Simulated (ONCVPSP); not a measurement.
Pseudopotential generation for W

Tungsten (W, Z = 74), core [Xe] 4f14, reference valence 5d4 6s2, valence charge 6. Level asked for: ONCV potential, LDA (Perdew-Zunger), scalar-relativistic, made with ONCVPSP 4.0.1.

### Input
```
# ATOM AND REFERENCE CONFIGURATION
# atsym  z   nc   nv     iexc    psfile
  W 74.00   12    2        3      upf
#
#   n    l    f
    1    0    2.00
    2    0    2.00
    2    1    6.00
    3    0    2.00
    3    1    6.00
    3    2   10.00
    4    0    2.00
    4    1    6.00
    4    2   10.00
    4    3   14.00
    5    0    2.00
    5    1    6.00
    5    2    4.00
    6    0    2.00
#
# PSEUDOPOTENTIAL AND OPTIMIZATION
# lmax
    2
#
#   l,   rc,      ep,       ncon, nbas, qcut
    0    2.05    0.00    5    8    3.80
    1    1.70    0.29    4    8    4.10
    2    1.90    0.00    4    9    6.00
#
# LOCAL POTENTIAL
# lloc, lpopt,  rc(5),   dvloc0
    4    5    1.40   -1.00
#
# VANDERBILT-KLEINMAN-BYLANDER PROJECTORs
# l, nproj, debl
    0    2    3.40
    1    2    2.80
    2    1    1.20
#
# MODEL CORE CHARGE
# icmod, fcfact, rcfact
    0    0.00    0.00
#
# LOG DERIVATIVE ANALYSIS
# epsh1, epsh2, depsh
   -2.00    5.00    0.02
#
# OUTPUT GRID
# rlmax, drl
    6.00    0.01
#
# TEST CONFIGURATIONS
# ncnf
    4
# nvcnf
#   n    l    f
    2
    5    2    4.00
    6    0    1.00
#
    2
    5    2    4.00
    6    0    0.00
#
    2
    5    2    3.00
    6    0    0.00
#
    3
    5    2    4.00
    6    0    0.00
    6    1    1.00
#
```

Run as:
```bash
oncvpsp.x < W.dat > W.out
```

### Log (extracts)
```
ONCVPSP  (Optimized Norm-Conservinng Vanderbilt PSeudopotential)
scalar-relativistic version 4.0.1

#   n    l    f        energy (Ha)
    1    0    2.00    -2.5518632E+03
    2    0    2.00    -4.4048990E+02
    2    1    6.00    -3.8536237E+02
    3    0    2.00    -1.0142934E+02
    3    1    6.00    -8.5107361E+01
    3    2   10.00    -6.6305362E+01
    4    0    2.00    -2.0899792E+01
    4    1    6.00    -1.5543749E+01
    4    2   10.00    -8.7558502E+00
    4    3   14.00    -1.2298006E+00
    5    0    2.00    -2.9140349E+00
    5    1    6.00    -1.5942800E+00
    5    2    4.00    -1.7203826E-01
    6    0    2.00    -2.1722701E-01

Reference configufation results
  iterations    28
  all-electron total energy (Ha)   -1.61331020D+04

Begin loop to  construct optimized pseudo wave functions
and semi-local pseudopoentials for all angular momenta

   Wellstate for l =  0  n =  8
     eigenvalue =   3.1828
     asymptotic potential =   3.6828
     half-point radius =  3.5965

Calculating optimized projector #   1

 for l=   0

    Fraction of norm inside rc  0.140874
    Optimizing pswf for qcut=   3.80 a_B^-1,  ecut=   7.22 Ha

optimize: ERROR ps0norm > uunorm, code will stop
```

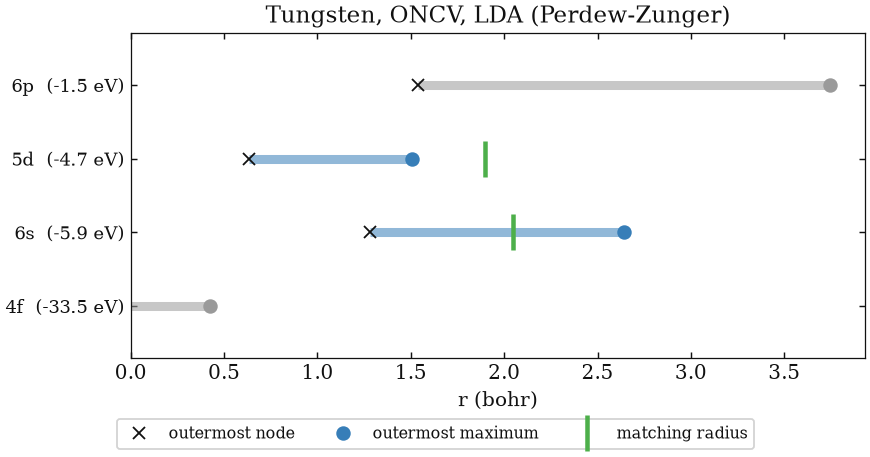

Figure 1. Outer shells of the all-electron reference atom: each bar runs from the outermost node (or the nucleus) to the outermost maximum of u(r); the tick is the radius chosen for the pseudo-wave. Shells without a tick have no pseudo-wave of their own. Levels, nodes and maxima are from ld1.x, scalar-relativistic.

- Radii against the shells: 6s: 2.05 bohr, between node and maximum; 5d: 1.90 bohr, outside the maximum.

### Outcome

```
quantity                      value
 outcome        ended with an error
hardware  1 CPU thread, shared host
```

### What went wrong

The generator stopped with the message “optimize: ERROR ps0norm > uunorm, code will stop”. In words: the continuity conditions at rc already need more norm inside rc than the all-electron wave has, so norm conservation cannot be met. It was at work on the s channel when it stopped.

Run time: the ONCVPSP run behind this lasted 0.4 s of wall time on one thread (processor not recorded).
